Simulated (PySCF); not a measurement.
**Geometry relaxation of C6H6O4Ru**

- system: C6H6O4Ru (trans-RuMe2(CO)4), SMILES [CH3][Ru]([CH3])(<-[C-]#[O+])(<-[C-]#[O+])(<-[C-]#[O+])<-[C-]#[O+]
- method: PBE0-D3(BJ)/def2-SVP geometry optimisation, gas phase (PySCF 2.14.0)

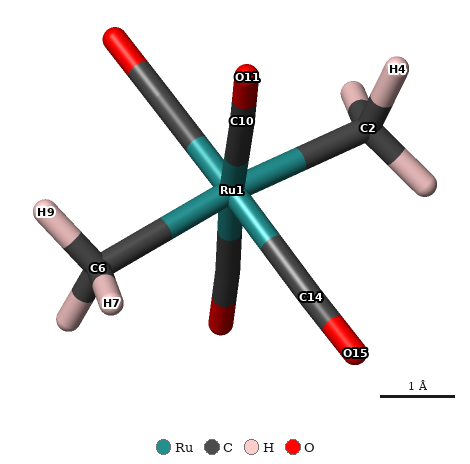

**Figure 1.** The starting structure (stick view, seen at a tilt; atoms are numbered from 1 in the order of the input). Sticks mark near contacts.

### Key numbers

```csv
quantity,value
outcome,converged
total energy,−627.114315 hartree
dipole moment,0.00 D
point group,Ci
hardware,"1 CPU thread, shared host"
wall time,5.2 min
peak memory,0.94 GiB
```

### Remarks

The run takes a singlet; with an open-shell metal another spin state may lie lower.

### Input
```
{"job": {"xc": "PBE0", "basis": "def2-SVP", "d3": "d3bj", "grid": 1, "maxiter": 40, "shake": 0.03, "kind": "geom"}, "charge": 0, "multiplicity": 1}
Ru     0.062390    -0.074090     0.008760
C     -0.040010    -0.014730     2.206580
H     -0.549040     0.894620     2.583290
H      1.081860    -0.051300     2.619690
H     -0.592940    -0.870550     2.571530
C      0.000280     0.013580    -2.228020
H      0.558290     0.865880    -2.619030
H     -0.951480     0.022130    -2.646160
H      0.510690    -0.866810    -2.558330
C      1.872510    -0.021760     0.009160
O      2.993740    -0.034460     0.001880
C     -1.860730     0.021120     0.032970
O     -3.102550     0.053850    -0.005450
C     -0.023770     1.890470     0.024990
O      0.034620     2.989430     0.020550
C     -0.012850    -1.834740     0.026380
O     -0.009540    -2.983240     0.011470
```

The first line tells a small driver script what to run in PySCF; the rest is the geometry in Å.

Run as:
```bash
OMP_NUM_THREADS=1 python <driver script> task.json out
```

### Output
```
step   0  E = -627.05822785  max force = 0.186968
step   1  E = -627.11086024  max force = 0.039239
step   2  E = -627.11372562  max force = 0.013286
step   3  E = -627.11402669  max force = 0.005535
step   4  E = -627.11424752  max force = 0.002603
step   5  E = -627.11429505  max force = 0.001473
step   6  E = -627.11430996  max force = 0.000682
step   7  E = -627.11431342  max force = 0.000466
step   8  E = -627.11431497  max force = 0.000323
optimisation converged
```

### Trajectory as extended XYZ (Å, eV, eV/Å), 9 frames, from step=0 to step=8
```
17
Properties=species:S:1:pos:R:3:forces:R:3 step=0 energy=-17063.12349
Ru    0.0624   -0.0741    0.0088   -4.3812   4.8109   0.1893
C    -0.0400   -0.0147    2.2066    2.5977   0.4924   0.7524
H    -0.5490    0.8946    2.5833    0.3088  -0.1842  -0.1109
H     1.0819   -0.0513    2.6197   -2.5228   0.0968  -0.6134
H    -0.5929   -0.8706    2.5715   -0.1195  -0.4963   0.2595
C     0.0003    0.0136   -2.2280    1.9874   0.3388   1.3058
H     0.5583    0.8659   -2.6190    0.1189   0.3011   0.0434
H    -0.9515    0.0221   -2.6462   -2.2664   0.0353  -0.6845
H     0.5107   -0.8668   -2.5583    0.4412  -0.8609  -0.4188
C     1.8725   -0.0218    0.0092    0.4179  -0.6874  -0.2333
O     2.9937   -0.0345    0.0019    2.8517   0.2255   0.0669
C    -1.8607    0.0211    0.0330   -9.6143  -0.3646  -0.6661
O    -3.1025    0.0539   -0.0054    9.0129  -0.0685   0.4205
C    -0.0238    1.8905    0.0250    0.7307  -3.7940  -0.1842
O     0.0346    2.9894    0.0205   -0.1140   4.7213   0.0480
C    -0.0129   -1.8347    0.0264    0.8743  -4.7794  -0.3099
O    -0.0095   -2.9832    0.0115   -0.3233   0.2132   0.1354
17
Properties=species:S:1:pos:R:3:forces:R:3 step=1 energy=-17064.55569
Ru    0.0061   -0.0382    0.0032   -0.2448   0.9008   0.1378
C    -0.0200   -0.0084    2.2333   -0.2095  -0.0512  -0.2771
H    -0.5056    0.8948    2.6251   -0.0387   0.0568  -0.0488
H     0.9962   -0.0426    2.6249    0.2814  -0.0098   0.1317
H    -0.5633   -0.8804    2.6205   -0.0248  -0.0214   0.0089
C    -0.0202    0.0418   -2.2039    0.2708  -0.1783   0.0824
H     0.5354    0.9175   -2.5690   -0.0884   0.0054  -0.0414
H    -1.0415    0.0619   -2.6068    0.0353   0.0192  -0.0406
H     0.4950   -0.8566   -2.5714   -0.0941   0.0336  -0.1461
C     1.9494   -0.0520    0.0178   -0.2955   0.0345  -0.0321
O     3.0893   -0.0575    0.0347   -0.1350  -0.0129   0.0047
C    -1.9515   -0.0158   -0.0364    0.8482  -0.0659   0.1429
O    -3.0853    0.0061   -0.0792   -0.3389  -0.0002  -0.0331
C     0.0144    1.9842   -0.0302    0.1238  -2.0177   0.1887
O     0.0617    3.1111   -0.0505   -0.0448   0.8565  -0.0610
C     0.0098   -1.9598    0.0195   -0.0798  -0.3319  -0.0253
O     0.0016   -3.1067    0.0287    0.0347   0.7825   0.0086
17
Properties=species:S:1:pos:R:3:forces:R:3 step=2 energy=-17064.63367
Ru    0.0061   -0.0334    0.0096    0.0122   0.5831  -0.0774
C    -0.0496    0.0229    2.2212    0.0226  -0.1213  -0.0149
H    -0.5426    0.9362    2.5817   -0.0125  -0.0041   0.0109
H     0.9650   -0.0059    2.6382    0.0300   0.0082   0.0189
H    -0.6025   -0.8426    2.6132    0.0015   0.0288   0.0063
C     0.0025    0.0233   -2.2124    0.1043  -0.1240   0.0641
H     0.5533    0.8989   -2.5839   -0.0550   0.0281   0.0082
H    -1.0180    0.0468   -2.6221    0.0543   0.0193   0.0358
H     0.5099   -0.8732   -2.5965   -0.0573   0.0163  -0.0485
C     1.9380   -0.0394   -0.0231    0.0723  -0.0276   0.0973
O     3.0779   -0.0410   -0.0323   -0.1358  -0.0018  -0.0417
C    -1.9266   -0.0262    0.0052    0.4631   0.0223  -0.0473
O    -3.0608   -0.0130   -0.0197   -0.4553  -0.0158   0.0206
C     0.0373    1.9238    0.0395    0.0027  -0.6832  -0.1146
O     0.0818    3.0566    0.0477   -0.0195   0.3948   0.0464
C     0.0042   -1.9465   -0.0012   -0.0558  -0.2998   0.0500
O    -0.0045   -3.0878   -0.0047    0.0282   0.1768  -0.0143
17
Properties=species:S:1:pos:R:3:forces:R:3 step=3 energy=-17064.64186
Ru    0.0018   -0.0138    0.0083    0.0076   0.0970  -0.0388
C    -0.0317   -0.0084    2.2200    0.0395  -0.0097   0.0419
H    -0.5220    0.8972    2.6038    0.0036  -0.0040  -0.0137
H     0.9881   -0.0449    2.6305   -0.0511   0.0032  -0.0104
H    -0.5829   -0.8797    2.6006    0.0029   0.0116   0.0134
C     0.0042    0.0364   -2.2083    0.0652  -0.0867  -0.0107
H     0.5468    0.9178   -2.5771   -0.0191   0.0111  -0.0102
H    -1.0181    0.0675   -2.6099    0.0149   0.0139   0.0055
H     0.5023   -0.8559   -2.6124   -0.0163  -0.0059   0.0085
C     1.9295   -0.0339    0.0078    0.1212   0.0368  -0.0308
O     3.0684   -0.0441    0.0088   -0.0492  -0.0126   0.0076
C    -1.9258   -0.0042   -0.0140   -0.2846   0.0296   0.0215
O    -3.0653    0.0063   -0.0431    0.1987  -0.0169   0.0066
C     0.0257    1.9111   -0.0156    0.0159   0.1107   0.0968
O     0.0554    3.0481   -0.0309   -0.0175   0.1021  -0.0292
C    -0.0009   -1.9308    0.0370   -0.0453  -0.2454  -0.0878
O    -0.0039   -3.0695    0.0548    0.0136  -0.0348   0.0299
17
Properties=species:S:1:pos:R:3:forces:R:3 step=4 energy=-17064.64787
Ru    0.0029   -0.0135    0.0060   -0.0281   0.1015   0.0049
C    -0.0374    0.0042    2.2203    0.0184  -0.0288   0.0087
H    -0.5283    0.9130    2.5953   -0.0003  -0.0011   0.0007
H     0.9796   -0.0297    2.6349   -0.0068   0.0040  -0.0077
H    -0.5905   -0.8629    2.6068   -0.0047  -0.0018   0.0002
C     0.0138    0.0220   -2.2100    0.0468  -0.0426   0.0063
H     0.5561    0.9016   -2.5836   -0.0080   0.0089  -0.0005
H    -1.0072    0.0527   -2.6133   -0.0065   0.0069  -0.0007
H     0.5105   -0.8734   -2.6083   -0.0067  -0.0067  -0.0017
C     1.9322   -0.0331   -0.0078    0.0224   0.0178   0.0083
O     3.0707   -0.0447   -0.0152   -0.0017  -0.0058  -0.0056
C    -1.9280   -0.0021   -0.0079   -0.1339   0.0119  -0.0069
O    -3.0671    0.0066   -0.0308    0.1207  -0.0086   0.0117
C     0.0243    1.9180    0.0158    0.0246   0.0515  -0.0224
O     0.0488    3.0560    0.0180   -0.0186  -0.0115   0.0132
C    -0.0032   -1.9382    0.0153   -0.0225  -0.0889  -0.0118
O    -0.0056   -3.0770    0.0248    0.0049  -0.0068   0.0032
17
Properties=species:S:1:pos:R:3:forces:R:3 step=5 energy=-17064.64916
Ru    0.0018   -0.0075    0.0055   -0.0124   0.0477  -0.0048
C    -0.0394   -0.0012    2.2201    0.0058  -0.0118   0.0010
H    -0.5300    0.9062    2.5987   -0.0002  -0.0001   0.0021
H     0.9773   -0.0368    2.6344    0.0018  -0.0007  -0.0038
H    -0.5937   -0.8694    2.6027   -0.0001  -0.0013   0.0010
C     0.0222    0.0164   -2.2099    0.0162  -0.0162  -0.0002
H     0.5643    0.8953   -2.5857    0.0015  -0.0005  -0.0011
H    -0.9980    0.0480   -2.6154   -0.0077   0.0007  -0.0008
H     0.5175   -0.8812   -2.6050    0.0002  -0.0029   0.0014
C     1.9318   -0.0246   -0.0134   -0.0089  -0.0073   0.0233
O     3.0701   -0.0365   -0.0256    0.0128   0.0024  -0.0088
C    -1.9298    0.0045   -0.0045    0.0751   0.0071  -0.0079
O    -3.0673    0.0111   -0.0225   -0.0757  -0.0016   0.0072
C     0.0240    1.9251    0.0161   -0.0001   0.0243  -0.0094
O     0.0431    3.0635    0.0217   -0.0074  -0.0440   0.0069
C    -0.0095   -1.9375    0.0158    0.0023  -0.0002  -0.0067
O    -0.0129   -3.0761    0.0273   -0.0032   0.0043   0.0005
17
Properties=species:S:1:pos:R:3:forces:R:3 step=6 energy=-17064.64957
Ru    0.0001   -0.0019    0.0040   -0.0169  -0.0181   0.0118
C    -0.0363   -0.0033    2.2189   -0.0079  -0.0020   0.0015
H    -0.5254    0.9032    2.6015    0.0015  -0.0004   0.0024
H     0.9815   -0.0405    2.6299    0.0025  -0.0024   0.0015
H    -0.5904   -0.8721    2.6007    0.0025  -0.0019  -0.0023
C     0.0275    0.0102   -2.2113   -0.0033   0.0049  -0.0025
H     0.5699    0.8874   -2.5906    0.0077  -0.0045   0.0033
H    -0.9923    0.0417   -2.6183   -0.0022  -0.0039  -0.0009
H     0.5217   -0.8901   -2.6019    0.0036   0.0003   0.0026
C     1.9305   -0.0215   -0.0089   -0.0089   0.0024  -0.0072
O     3.0689   -0.0352   -0.0206    0.0063   0.0019   0.0033
C    -1.9317    0.0129   -0.0079    0.0290  -0.0041   0.0006
O    -3.0698    0.0194   -0.0238   -0.0159   0.0031   0.0025
C     0.0180    1.9290    0.0207    0.0054   0.0209  -0.0231
O     0.0301    3.0675    0.0321   -0.0030  -0.0312   0.0090
C    -0.0133   -1.9346    0.0122    0.0054   0.0351   0.0003
O    -0.0174   -3.0729    0.0235   -0.0057   0.0000  -0.0027
17
Properties=species:S:1:pos:R:3:forces:R:3 step=7 energy=-17064.64966
Ru   -0.0004    0.0006    0.0039   -0.0117  -0.0239  -0.0007
C    -0.0384   -0.0069    2.2193   -0.0029   0.0048  -0.0032
H    -0.5273    0.8985    2.6047    0.0005   0.0008  -0.0005
H     0.9793   -0.0456    2.6306    0.0027  -0.0030   0.0002
H    -0.5928   -0.8768    2.5982    0.0017  -0.0017  -0.0011
C     0.0318    0.0087   -2.2110   -0.0092   0.0050  -0.0056
H     0.5759    0.8848   -2.5905    0.0059  -0.0043   0.0011
H    -0.9872    0.0398   -2.6204    0.0023  -0.0031   0.0017
H     0.5265   -0.8927   -2.5984    0.0026   0.0014   0.0006
C     1.9302   -0.0180   -0.0116   -0.0001  -0.0013   0.0087
O     3.0686   -0.0307   -0.0250   -0.0009   0.0026  -0.0011
C    -1.9317    0.0163   -0.0056   -0.0134  -0.0039  -0.0006
O    -3.0702    0.0232   -0.0186    0.0212   0.0034   0.0021
C     0.0173    1.9308    0.0177   -0.0012   0.0024  -0.0003
O     0.0274    3.0692    0.0297    0.0006  -0.0017   0.0003
C    -0.0156   -1.9318    0.0128    0.0066   0.0232   0.0013
O    -0.0218   -3.0701    0.0245   -0.0048  -0.0006  -0.0028
17
Properties=species:S:1:pos:R:3:forces:R:3 step=8 energy=-17064.64970
Ru   -0.0013    0.0010    0.0037    0.0017  -0.0066  -0.0013
C    -0.0381   -0.0082    2.2187   -0.0005   0.0042  -0.0003
H    -0.5263    0.8971    2.6056    0.0004   0.0005  -0.0008
H     0.9801   -0.0479    2.6290   -0.0016  -0.0019   0.0013
H    -0.5922   -0.8785    2.5968    0.0006  -0.0005   0.0002
C     0.0331    0.0075   -2.2114   -0.0034   0.0007  -0.0017
H     0.5788    0.8825   -2.5910    0.0021  -0.0014   0.0004
H    -0.9853    0.0381   -2.6222    0.0036  -0.0004   0.0012
H     0.5284   -0.8945   -2.5966    0.0008   0.0009  -0.0009
C     1.9294   -0.0160   -0.0078    0.0090  -0.0046  -0.0024
O     3.0678   -0.0271   -0.0190   -0.0069   0.0024   0.0029
C    -1.9320    0.0172   -0.0070    0.0041  -0.0014   0.0035
O    -3.0703    0.0253   -0.0196   -0.0074   0.0023   0.0000
C     0.0166    1.9316    0.0172   -0.0060  -0.0134   0.0025
O     0.0265    3.0698    0.0300    0.0020   0.0166  -0.0018
C    -0.0177   -1.9301    0.0117    0.0038   0.0036  -0.0012
O    -0.0261   -3.0684    0.0221   -0.0023  -0.0009  -0.0017
```

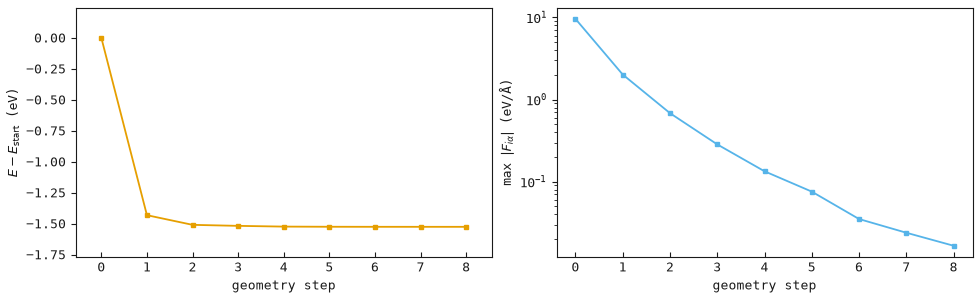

**Figure 2.** Progress of the relaxation, step by step (steps are counted from 0).

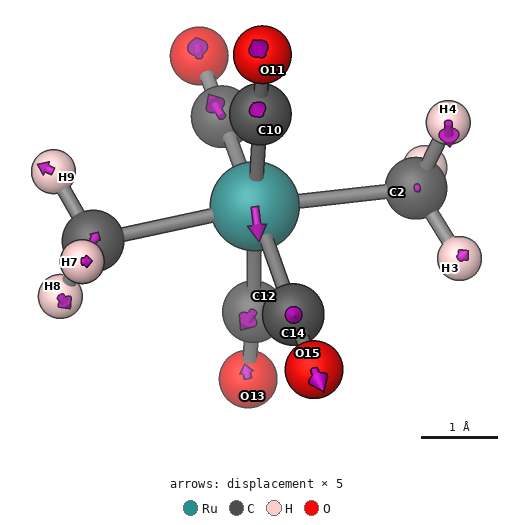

**Figure 3.** The starting structure with the displacements as pink arrows, magnified 5 times (ball-and-stick view, seen at a tilt). The two geometries are laid on each other by the best rigid fit. After 8 geometry steps the energy has fallen by 1.526 eV. Largest force component: 9.6 eV/Å at the start, 0.017 eV/Å at the end. The largest move after the best rigid fit is that of Ru1, 0.099 Å. Largest moves by element: Ru 0.099 Å, C 0.096 Å, H 0.093 Å, O 0.088 Å. Distances before and after: Ru1–C16 1.762 → 1.931 Å, Ru1–C10 1.811 → 1.931 Å, C12–O13 1.243 → 1.138 Å, C2–H4 1.196 → 1.098 Å. Among the angles that change: C2–Ru1–C6 174.3° → 179.9°, Ru1–C6–H9 105.2° → 110.8°, C12–Ru1–C14 84.6° → 90.1°. (Atoms are counted from 1 in the order of the input.)

Hardware: one thread of Arm Neoverse V2. The machine was shared with other jobs.
